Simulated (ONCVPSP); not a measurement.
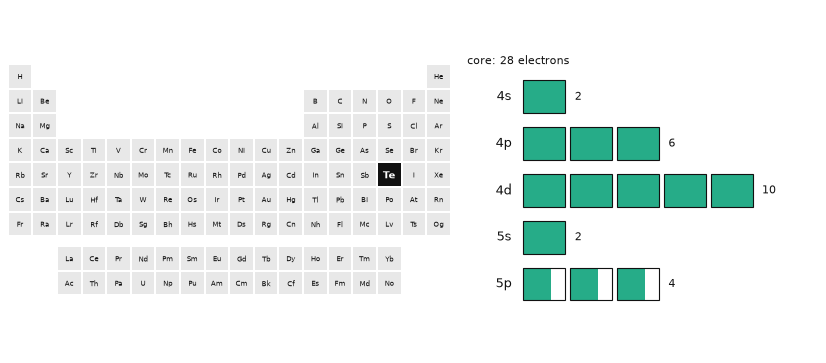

**Figure 1.** Left, the place of tellurium in the periodic table; right, the valence shells of the reference configuration: a box for each of the 2l + 1 orbitals, shaded by the share of the shell that is filled, with the electron count at the right.

## Pseudopotential generation for Te

Tellurium (Te, Z = 52), core [Ar] 3d10, reference valence 4s2 4p6 4d10 5s2 5p4, valence charge 24. Computed at this level: ONCV potential, LDA (Perdew-Wang 92), scalar-relativistic, made with ONCVPSP 4.0.1.

## Summary

- outcome: generated
- cutoffs needed: 95 Ha and 198 Ha (the cutoffs at which the residual kinetic energy of the hardest occupied pseudo-wave falls to 1 and 0.1 mHa per electron)
- ghost test: no bound ghost flagged; no localised positive-energy state flagged
- largest excitation error: -11 meV (all-electron minus pseudo) for 4s2 4p6 4d10 5s2 5p1, out of 4 test configurations
- rms error of d²Exc/dni dnj: 3.32 mHa without and 0.60 mHa with the model core
- range over which the phases arctan(r R′/R) at the test radius agree within 0.05 rad (a looser test near the poles than one of phase shifts): s: over the whole range computed; p: over the whole range computed; d: over the whole range computed; f: not judged, local potential alone
- hardware: 1 CPU thread, shared host
- wall time: 3.3 s

## Input file
```
# ATOM AND REFERENCE CONFIGURATION
# atsym  z   nc   nv     iexc    psfile
  Te 52.00    6    5  -001012      upf
#
#   n    l    f
    1    0    2.00
    2    0    2.00
    2    1    6.00
    3    0    2.00
    3    1    6.00
    3    2   10.00
    4    0    2.00
    4    1    6.00
    4    2   10.00
    5    0    2.00
    5    1    4.00
#
# PSEUDOPOTENTIAL AND OPTIMIZATION
# lmax
    2
#
#   l,   rc,      ep,       ncon, nbas, qcut
    0    1.30    0.00    5    9    7.80
    1    1.15    0.00    4    8   13.10
    2    0.90    0.00    4    7    9.20
#
# LOCAL POTENTIAL
# lloc, lpopt,  rc(5),   dvloc0
    2    5    0.90    0.00
#
# VANDERBILT-KLEINMAN-BYLANDER PROJECTORs
# l, nproj, debl
    0    2    2.20
    1    2    3.80
    2    0    2.50
#
# MODEL CORE CHARGE
# icmod, fcfact, rcfact
    3    4.25    1.35
#
# LOG DERIVATIVE ANALYSIS
# epsh1, epsh2, depsh
   -8.00    5.00    0.04
#
# OUTPUT GRID
# rlmax, drl
    6.00    0.01
#
# TEST CONFIGURATIONS
# ncnf
    4
# nvcnf
#   n    l    f
    5
    4    0    2.00
    4    1    6.00
    4    2   10.00
    5    0    2.00
    5    1    3.00
#
    5
    4    0    2.00
    4    1    6.00
    4    2   10.00
    5    0    2.00
    5    1    2.00
#
    5
    4    0    2.00
    4    1    6.00
    4    2   10.00
    5    0    2.00
    5    1    1.00
#
    5
    4    0    2.00
    4    1    6.00
    4    2    9.00
    5    0    2.00
    5    1    5.00
#
```

Command:
```bash
oncvpsp.x < Te.dat > Te.out
```

## The program's output (extracts)
```
ONCVPSP  (Optimized Norm-Conservinng Vanderbilt PSeudopotential)
scalar-relativistic version 4.0.1

#   n    l    f        energy (Ha)
    1    0    2.00    -1.1610376E+03
    2    0    2.00    -1.7808037E+02
    2    1    6.00    -1.5995325E+02
    3    0    2.00    -3.5419676E+01
    3    1    6.00    -2.9526763E+01
    3    2   10.00    -2.0590506E+01
    4    0    2.00    -6.0267154E+00
    4    1    6.00    -4.1966587E+00
    4    2   10.00    -1.5324685E+00
    5    0    2.00    -5.6438189E-01
    5    1    4.00    -2.2457914E-01

Reference configufation results
  iterations    25
  all-electron total energy (Ha)   -6.78884863D+03

Begin loop to  construct optimized pseudo wave functions
and semi-local pseudopoentials for all angular momenta

Calculating optimized projector #   1

 for l=   0

    Fraction of norm inside rc  0.966334
    Optimizing pswf for qcut=   7.80 a_B^-1,  ecut=  30.40 Ha
    Residual kinetic energy error=  1.55D-03 Ha

    Energy error per electron        Cutoff
         Ha          eV             Ha
         0.01000     0.27211       23.53
         0.00100     0.02721       41.71
         0.00010     0.00272      127.67
         0.00001     0.00027      145.96

Calculating optimized projector #   2

 for l=   0

    Fraction of norm inside rc  0.106276
    Optimizing pswf for qcut=   7.80 a_B^-1,  ecut=  30.40 Ha
    Residual kinetic energy error=  1.31D-03 Ha

    Energy error per electron        Cutoff
         Ha          eV             Ha
         0.01000     0.27211       21.93
         0.00100     0.02721       31.61
         0.00010     0.00272       97.06
         0.00001     0.00027      162.19

Calculating optimized projector #   1

 for l=   1

    Fraction of norm inside rc  0.873751
    Optimizing pswf for qcut=  13.11 a_B^-1,  ecut=  85.93 Ha
    Residual kinetic energy error=  2.21D-07 Ha

    Energy error per electron        Cutoff
         Ha          eV             Ha
         0.01000     0.27211       41.40
         0.00100     0.02721       56.23
         0.00010     0.00272       66.45
         0.00001     0.00027       74.65

Calculating optimized projector #   2

 for l=   1

    Fraction of norm inside rc  0.038921
    Optimizing pswf for qcut=  13.11 a_B^-1,  ecut=  85.93 Ha
    Residual kinetic energy error=  1.49D-07 Ha

    Energy error per electron        Cutoff
         Ha          eV             Ha
         0.01000     0.27211       17.79
         0.00100     0.02721       47.20
         0.00010     0.00272       61.80
         0.00001     0.00027       72.26

Calculating optimized projector #   1

 for l=   2

    Fraction of norm inside rc  0.476177
    Optimizing pswf for qcut=   9.19 a_B^-1,  ecut=  42.22 Ha
    Residual kinetic energy error=  9.75D-03 Ha

    Energy error per electron        Cutoff
         Ha          eV             Ha
         0.01000     0.27211       42.17
         0.00100     0.02721       95.10
         0.00010     0.00272      197.99
         0.00001     0.00027      228.65

Construct Vanderbilt / Kleinmman-Bylander projectors

B matrix Hermiticity error, ll=   0
   1   2    1.2845E-03

  Orthonormal projector coefficients  1.6613E+01  3.6471E+00

B matrix Hermiticity error, ll=   1
   1   2    6.8014E-04

  Orthonormal projector coefficients  1.1554E+01  2.4394E+00

Model core correction analysis
  based on d2Exc/dn_idn_j

d2excae - all-electron derivatives

   -3.376003D-02   -3.142683D-02   -2.541164D-02   -3.333107D-03
   -1.855041D-03
   -3.142689D-02   -3.007113D-02   -2.537302D-02   -3.950198D-03
   -2.079077D-03
   -2.541175D-02   -2.537308D-02   -2.382038D-02   -6.778588D-03
   -3.561628D-03
   -3.333111D-03   -3.950163D-03   -6.778393D-03   -2.191456D-02
   -1.811388D-02
   -1.855058D-03   -2.079081D-03   -3.561569D-03   -1.811380D-02
   -1.918555D-02

d2excps - pseudofunction derivatives with no core correction

   -4.549406D-02   -3.661787D-02   -2.832478D-02   -5.086661D-03
   -2.443287D-03
   -3.661836D-02   -3.494711D-02   -2.908544D-02   -4.549391D-03
   -2.484947D-03
   -2.832508D-02   -2.908555D-02   -2.659551D-02   -7.053921D-03
   -3.834724D-03
   -5.087033D-03   -4.549373D-03   -7.053730D-03   -2.215454D-02
   -1.817627D-02
   -2.443368D-03   -2.484963D-03   -3.834670D-03   -1.817618D-02
   -1.921907D-02

rms 2nd derivative error    3.321799E-03

rmatch, rhocmatch    0.5052   54.7695

Teter function model core charge with specified parameters

d2excps - pseudofunction derivatives with core correction

   -3.258144D-02   -3.045412D-02   -2.484406D-02   -3.441748D-03
   -1.907550D-03
   -3.045410D-02   -3.093952D-02   -2.657858D-02   -3.849822D-03
   -2.158761D-03
   -2.484409D-02   -2.657863D-02   -2.496709D-02   -6.682385D-03
   -3.637654D-03
   -3.441742D-03   -3.849782D-03   -6.682189D-03   -2.193667D-02
   -1.811264D-02
   -1.907562D-03   -2.158764D-03   -3.637596D-03   -1.811255D-02
   -1.919134D-02

rms 2nd derivative error    5.998102E-04

Pseudoatom total energy -268.663537

Diagnostic tests using Vanderbilt-Kleinman-Bylander pseudopotentials
  1 or more projectors used as specified by nproj input data

   l    rcore       rmatch      e in        delta e   norm test  slope test

   0   1.3001055   1.3395795  -6.0267154   0.0000110   1.0003113   1.0002846
   0   1.3001055   1.3395795  -0.5643819   0.0000156   1.0000743   1.0000572

   1   1.1535036   1.1885265  -4.1966587  -0.0000013   1.0002670   1.0002926
   1   1.1535036   1.1885265  -0.2245791   0.0000241   1.0001483   1.0001192

   2   0.9026134   0.9300187  -1.5324685   0.0000084   1.0000083   1.0000290

 Testing for bound ghosts
   n   l    E NL Schr. Eq   E Basis Diag.   E Cutoff

   1   0       -6.026704       -6.026691    207.88
   2   0       -0.564366       -0.523328    207.88

   2   1       -4.196660       -4.196637    228.37
   3   1       -0.224555       -0.010254    228.37

 Testing for highly-localized positive-energy ghosts
       l    <radius>/rc     E Basis Diag.   E Cutoff

Test configuration 0

   n   l     f        eae           eps        diff
   1   0  2.0000-1161.03756277
   2   0  2.0000 -178.08037314
   2   1  6.0000 -159.95325207
   3   0  2.0000  -35.41967579
   3   1  6.0000  -29.52676293
   3   2 10.0000  -20.59050611
   4   0  2.0000   -6.02671542   -6.02670443    1.10D-05
   4   1  6.0000   -4.19665867   -4.19665996   -1.29D-06
   4   2 10.0000   -1.53246850   -1.53246009    8.41D-06
   5   0  2.0000   -0.56438189   -0.56436625    1.56D-05
   5   1  4.0000   -0.22457914   -0.22455506    2.41D-05

    Total energies and differences
      AE_ref= -6.78884863D+03  AE_tst= -6.78884863D+03  dif=  0.00D+00
      PS_ref= -2.68663537D+02  PS_tst= -2.68663537D+02  dif= -2.27D-13
      PSP excitation error=  2.27D-13

Test configuration 1

   n   l     f        eae           eps        diff
   1   0  2.0000-1161.37528791
   2   0  2.0000 -178.41636732
   2   1  6.0000 -160.28946660
   3   0  2.0000  -35.75500096
   3   1  6.0000  -29.86210869
   3   2 10.0000  -20.92583280
   4   0  2.0000   -6.36065536   -6.36064209    1.33D-05
   4   1  6.0000   -4.53038053   -4.53034759    3.29D-05
   4   2 10.0000   -1.86502905   -1.86499593    3.31D-05
   5   0  2.0000   -0.87217032   -0.87214542    2.49D-05
   5   1  3.0000   -0.51048183   -0.51044553    3.63D-05

    Total energies and differences
      AE_ref= -6.78884863D+03  AE_tst= -6.78848445D+03  dif=  3.64D-01
      PS_ref= -2.68663537D+02  PS_tst= -2.68299291D+02  dif=  3.64D-01
      PSP excitation error= -6.65D-05

Test configuration 2

   n   l     f        eae           eps        diff
   1   0  2.0000-1161.76547374
   2   0  2.0000 -178.80329704
   2   1  6.0000 -160.67679536
   3   0  2.0000  -36.14057759
   3   1  6.0000  -30.24772134
   3   2 10.0000  -21.31142808
   4   0  2.0000   -6.74328311   -6.74338383   -1.01D-04
   4   1  6.0000   -4.91253189   -4.91246468    6.72D-05
   4   2 10.0000   -2.24495376   -2.24487581    7.79D-05
   5   0  2.0000   -1.21529750   -1.21527434    2.32D-05
   5   1  2.0000   -0.83006381   -0.83001329    5.05D-05

    Total energies and differences
      AE_ref= -6.78884863D+03  AE_tst= -6.78781678D+03  dif=  1.03D+00
      PS_ref= -2.68663537D+02  PS_tst= -2.67631487D+02  dif=  1.03D+00
      PSP excitation error= -2.01D-04

Test configuration 3

   n   l     f        eae           eps        diff
   1   0  2.0000-1162.19984462
   2   0  2.0000 -179.23271063
   2   1  6.0000 -161.10680634
   3   0  2.0000  -36.56783323
   3   1  6.0000  -30.67503008
   3   2 10.0000  -21.73872791
   4   0  2.0000   -7.16574582   -7.16610596   -3.60D-04
   4   1  6.0000   -5.33420822   -5.33410778    1.00D-04
   4   2 10.0000   -2.66321378   -2.66306511    1.49D-04
   5   0  2.0000   -1.58529769   -1.58529286    4.84D-06
   5   1  1.0000   -1.17541939   -1.17535189    6.75D-05

    Total energies and differences
      AE_ref= -6.78884863D+03  AE_tst= -6.78681619D+03  dif=  2.03D+00
      PS_ref= -2.68663537D+02  PS_tst= -2.66630690D+02  dif=  2.03D+00
      PSP excitation error= -4.09D-04

Test configuration 4

   n   l     f        eae           eps        diff
   1   0  2.0000-1161.35832305
   2   0  2.0000 -178.42084731
   2   1  6.0000 -160.29249841
   3   0  2.0000  -35.74263634
   3   1  6.0000  -29.84977360
   3   2 10.0000  -20.91713510
   4   0  2.0000   -6.29698491   -6.29701760   -3.27D-05
   4   1  6.0000   -4.45522355   -4.45435529    8.68D-04
   4   2  9.0000   -1.76110966   -1.76008115    1.03D-03
   5   0  2.0000   -0.63147365   -0.63142495    4.87D-05
   5   1  5.0000   -0.26310231   -0.26305920    4.31D-05

    Total energies and differences
      AE_ref= -6.78884863D+03  AE_tst= -6.78744622D+03  dif=  1.40D+00
      PS_ref= -2.68663537D+02  PS_tst= -2.67261117D+02  dif=  1.40D+00
      PSP excitation error= -1.30D-05
```

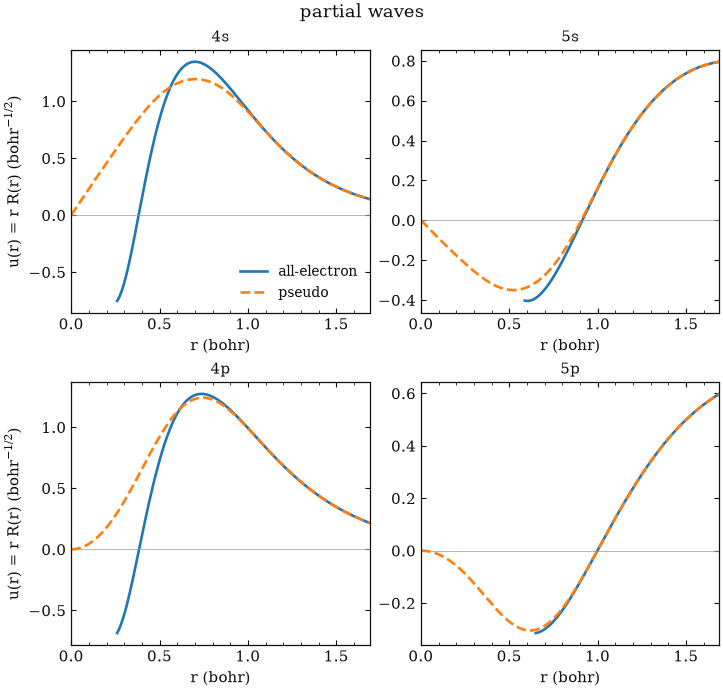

**Figure 2.** Partial waves u(r) = r R(r), all-electron (solid) and pseudo (dashed). The innermost oscillations of some all-electron curves aren't drawn. Reference configuration 4s2 4p6 4d10 5s2 5p4.

- Matching radii: 4s at 1.30 bohr; 5s at 1.30 bohr; 4p at 1.15 bohr; 5p at 1.15 bohr. The curves merge smoothly, so the plot gives these only roughly.
- Nodes of the pseudo-waves: 4s has no node; 5s has a node at about 0.9 bohr; 4p has no node; 5p has a node at about 1.0 bohr. A node in 5s and 5p is expected, since a lower shell of the same l is also in the valence and the two must stay orthogonal.

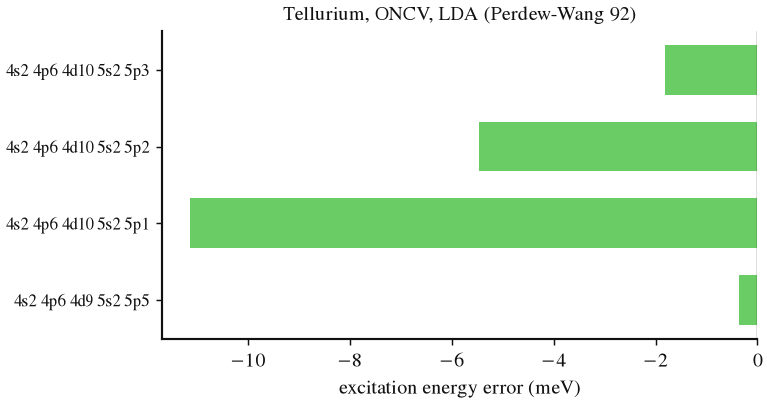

**Figure 3.** Errors, all-electron minus pseudo, of the energies of valence configurations relative to the unpolarised reference 4s2 4p6 4d10 5s2 5p4.

- Worst configuration: 4s2 4p6 4d10 5s2 5p1 (charge +3): the error is -11 meV on an all-electron energy of +55.31 eV relative to the reference, or 0.02 %.
- Configurations within 10 meV and within 50 meV: 3 and 4 of 4.

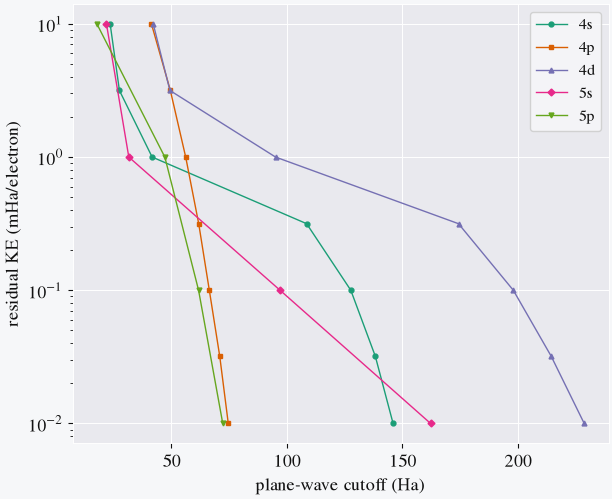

**Figure 4.** Residual kinetic energy of the pseudo-waves (the first of each channel, and further valence shells) beyond the plane-wave cutoff, as the generator prints it.

- Cutoffs for 1 mHa per electron: 4d: 95 Ha; 4p: 56 Ha; 5p: 47 Ha; 4s: 42 Ha; 5s: 32 Ha.
- Cutoffs for the occupied states: 95 Ha for 1 mHa and 198 Ha for 0.1 mHa per electron. The first is set by 4d.
- Hardest wave at 1 mHa per electron: 4d, with rc = 0.90 bohr and qcut = 9.2 1/bohr. The optimisation minimises, but can't always remove, the kinetic energy above qcut²/2 = 42.3 Ha, and a larger rc would as a rule soften the wave at some cost in transferability.

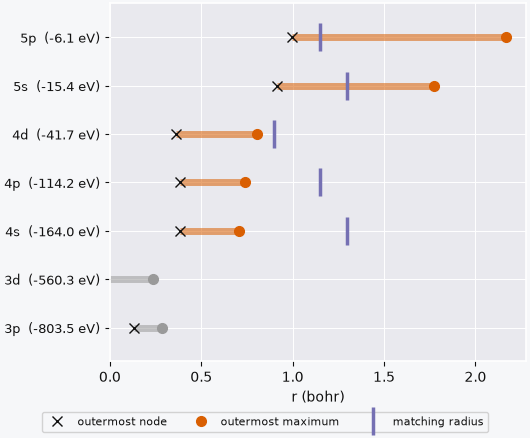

**Figure 5.** Outer shells of the all-electron reference atom: each bar runs from the outermost node (or the nucleus) to the outermost maximum of u(r); the tick is the radius chosen for the pseudo-wave. Shells without a tick have no pseudo-wave of their own. Levels, nodes and maxima are from ld1.x, scalar-relativistic.

- Radii against the shells: 4s: 1.30 bohr, outside the maximum; 4p: 1.15 bohr, outside the maximum; 4d: 0.90 bohr, outside the maximum; 5s: 1.30 bohr, between node and maximum; 5p: 1.15 bohr, between node and maximum.
